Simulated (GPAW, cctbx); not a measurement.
# Convergence of structure factors with the k-point mesh: BiPt

BiPt (space group P6₃/mmc, No. 194), with a = 3.858 Å and c = 7.420 Å. Three structure factors of the conventional cell, by PBE in GPAW, with meshes from 2 × 2 × 1 to 7 × 7 × 3 at a cutoff of 450 eV. The geometry is the one relaxed with PBE.

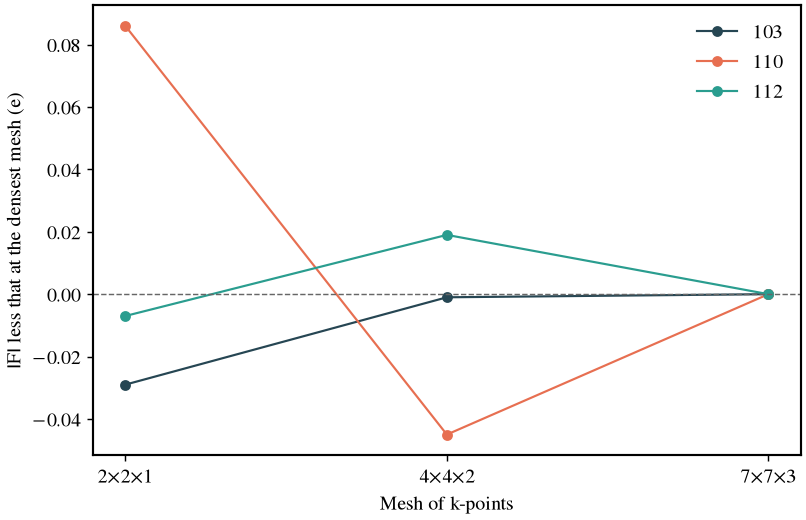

At 2 × 2 × 1 the worst of the three is off by 0.086 e from the last run. At 4 × 4 × 2, the last step before it, the difference is 0.045 e at most. Bonding changes these structure factors by 0.24, 0.23 and 0.23 e, against which the error of the coarsest run isn't small.

Unless a measurement is named, the values are calculated.

Run times and hardware (BiPt), on shared hosts:

| program | run | level | atoms | k-mesh | cutoff | hardware | runs | wall time |
| --- | --- | --- | --- | --- | --- | --- | --- | --- |
| GPAW | SCF and density | PBE | 4 | 7×7×3 | 450 eV | 4 MPI ranks of Arm Neoverse N1 | 1 | 22 s |
| cctbx | structure factors | – | – | – | – | 1 thread of Arm Neoverse N1 | 3 | 0.45 to 0.47 s each |
| GPAW | SCF and density | PBE | 4 | 2×2×1 | 450 eV | 4 MPI ranks of Arm Neoverse N1 | 1 | 10 s |
| GPAW | SCF and density | PBE | 4 | 4×4×2 | 450 eV | 4 MPI ranks of Arm Neoverse N1 | 1 | 14 s |

Each time is that of one step. Some steps read the files of earlier runs, which need not all be listed here.
